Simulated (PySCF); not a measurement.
# C$_{4}$H$_{7}$F$_{3}$P$_{2}$Si: what the fields show

```xyz
17

C     3.0297   -1.0706   -0.3049
C     1.8612   -0.8837   -0.4818
C     0.4482   -0.6525   -0.6509
C    -0.3333   -1.9151   -0.3487
F    -0.3470   -2.1898    0.9763
F    -1.6391   -1.7446   -0.6999
Si   -0.1423    0.8066    0.4821
F     0.9774    0.8928    1.6541
P     0.2195    2.6663   -0.7556
P    -2.0464    0.3280    1.5884
H     4.0566   -1.2316   -0.1677
H     0.2511   -0.3988   -1.6976
H     0.0392   -2.8092   -0.8724
H    -1.0438    2.6717   -1.3293
H    -0.1682    3.5285    0.2563
H    -2.8545    0.3525    0.4609
H    -2.3151    1.6615    1.8808
```

Geometry: GFN2-xTB.

All numbers below come from PBE0/pcSseg-1, SCF density, gas phase, non-relativistic (PySCF 2.14.0).

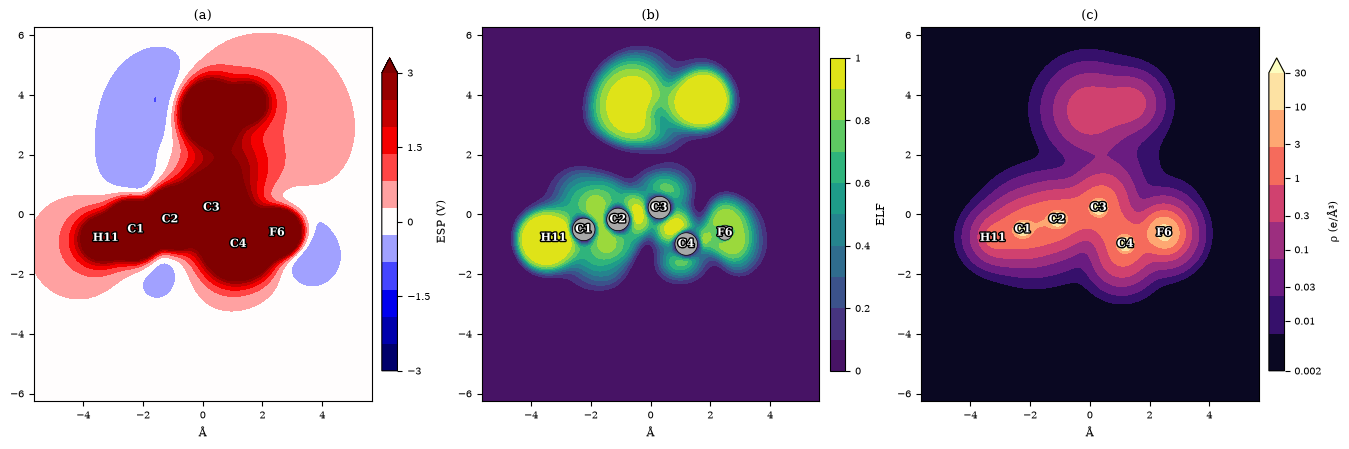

Figure 1. (a) molecular electrostatic potential; (b) ELF; (c) total electron density on the plane of atoms C2, C3 and C4. Grey discs cover the atomic cores in the ELF map.

Question: What do the fields say about this system?

Answer: Atoms in the plane: C, F and H. C–C (1.20 Å): ρ at the midpoint is about 2.8 e/Å³; the ELF peaks at about 0.85 between the atoms: a multiple bond. C–F (1.36 Å): the density is about 2.2 e/Å³ at the midpoint, with its minimum of 1.8 e/Å³ about 0.5 Å from C; the ELF peaks at about 0.85 between the atoms: a shared but strongly polarised pair. C–H (1.05 Å): ρ at the midpoint is about 2.1 e/Å³; the ELF climbs to about 1 towards the hydrogen, as it does in any bond to H; an ordinary covalent bond to hydrogen. The ELF also peaks beside F6 and P9, away from the bonds: lone-pair regions. In this plane, outside the dense part of the molecule, the potential is most negative (−0.8 V) near P9, which lies off the plane.

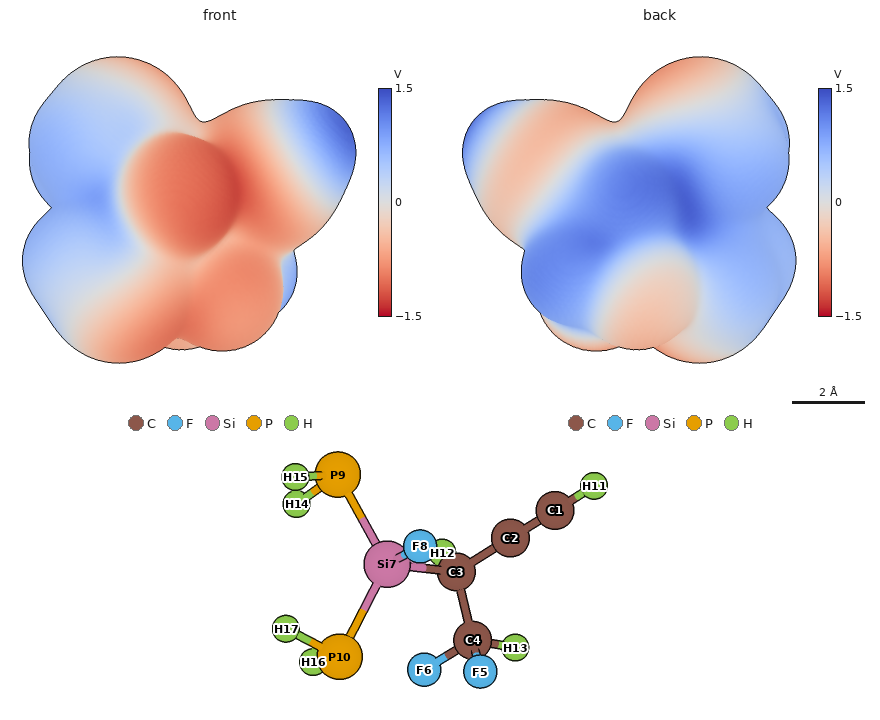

Figure 2. The molecular electrostatic potential painted on the density surface at 0.001 e/bohr³, seen from the front and from behind; the colour scale runs from red (negative) to blue (positive). The bare structure is drawn below in the same view.

Question: Which sites attract a positive test charge, and which a negative one?

Answer: A positive charge is drawn to the negative regions and a negative charge to the positive ones. The most negative region (about −1.2 V) lies over C1 and F8, the most positive (about +1.3 V) over Si7, P9, H11 and H12.

Question: What dipole moment does the calculation give?

Answer: Its dipole moment is 2.41 D.

Run time: the PBE0/pcSseg-1 NMR shielding run behind this (17 atoms in its input) needed 1.9 min of wall time on one thread of Arm Neoverse N1, with a peak memory of 1.1 GiB. The host was shared with other jobs, which can slow a run.
